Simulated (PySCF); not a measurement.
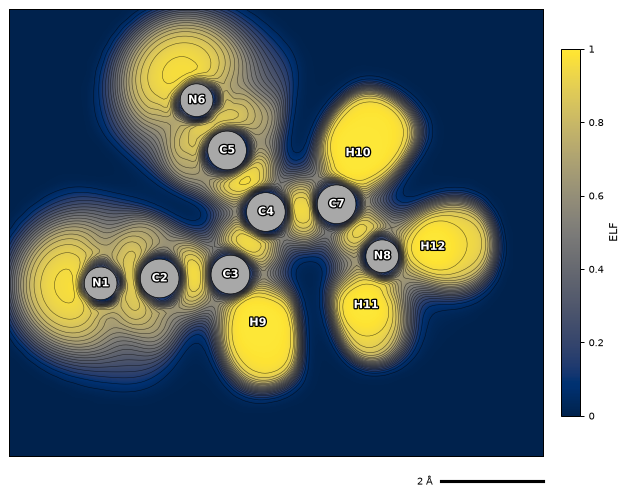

*C₅H₄N₃ (doublet). ELF on the molecular plane. Grey discs cover the atomic cores.*

Geometry: GFN2-xTB.

Level of theory: PySCF, UKS B3LYP, pcH-1 on C H N, non-relativistic, mean-field spin-orbit, GIAO.

```yaml
atoms:
  - { symbol: N, position_ang: [3.5292, -0.4286, 0.2401] }
  - { symbol: C, position_ang: [2.3802, -0.5197, 0.1687] }
  - { symbol: C, position_ang: [1.0092, -0.6689, 0.0902] }
  - { symbol: C, position_ang: [0.1355, 0.4210, -0.0333] }
  - { symbol: C, position_ang: [0.6922, 1.7244, -0.0911] }
  - { symbol: N, position_ang: [1.1239, 2.7845, -0.1388] }
  - { symbol: C, position_ang: [-1.2473, 0.3478, -0.1010] }
  - { symbol: N, position_ang: [-1.9647, -0.7929, -0.0669] }
  - { symbol: H, position_ang: [0.6322, -1.6811, 0.1297] }
  - { symbol: H, position_ang: [-1.8148, 1.2615, -0.1983] }
  - { symbol: H, position_ang: [-1.5069, -1.6800, 0.0510] }
  - { symbol: H, position_ang: [-2.9674, -0.7686, -0.0763] }
```

### Describe what can be read from this map.

- The plane passes through N, C and H nuclei.
- C–N (1.15 Å): the ELF peaks at about 0.85 between the atoms: a short, multiple covalent bond.
- C–C (1.38 Å): the ELF peaks at about 0.95 between the atoms, as expected for a covalent bond.
- N–H (1.00 Å): the ELF climbs to about 1 towards the hydrogen, as it does in any bond to H; an ordinary covalent bond to hydrogen.
- C–H (1.08 Å): the ELF climbs to about 1 towards the hydrogen: a covalent bond by its length.
- The ELF also peaks beside N1 and N6, away from the bonds: non-bonding electrons, paired or unpaired.

The PySCF run behind this (12 atoms in its input) took 43 s of wall time on one thread of Arm Neoverse V2, with a peak memory of 0.92 GiB. The host was shared with other jobs, which can slow a run.
